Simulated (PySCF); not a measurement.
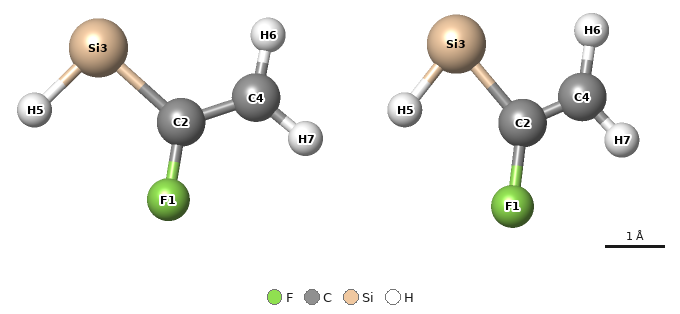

Two geometries of C₂H₃FSi, drawn at one scale. One is the start of a relaxation, the other its converged end. The picture is a ball-and-stick view, seen face on.

These are results of RKS PBE-D4/def2-SVP, density fitting (PySCF), not measurements. 

> Which one is relaxed?

The left one is the relaxed one. It is one of the separated reactants of a reaction. Over 14 geometry steps the energy falls by 93.7 kcal/mol. H5 moves most after the best rigid fit: 0.52 Å. By element the largest moves are H 0.52 Å, Si 0.32 Å, C 0.24 Å, F 0.14 Å. Among the contacts that change: Si3–C4 2.345 → 2.839 Å, C2–C4 1.124 → 1.360 Å, C2–Si3 1.771 → 1.911 Å, Si3–H5 1.446 → 1.546 Å. Bond angles that change, for instance: C2–Si3–H5 77.9° → 93.6°, Si3–C2–C4 106.0° → 119.6°, C2–C4–H7 108.6° → 121.9°. The run took 61 s on 2 threads of INTEL XEON PLATINUM 8581C @ 2.30GHz (shared host).

Hardware used: 2 threads of Intel Xeon Platinum 8581C. The machine was shared with other jobs.
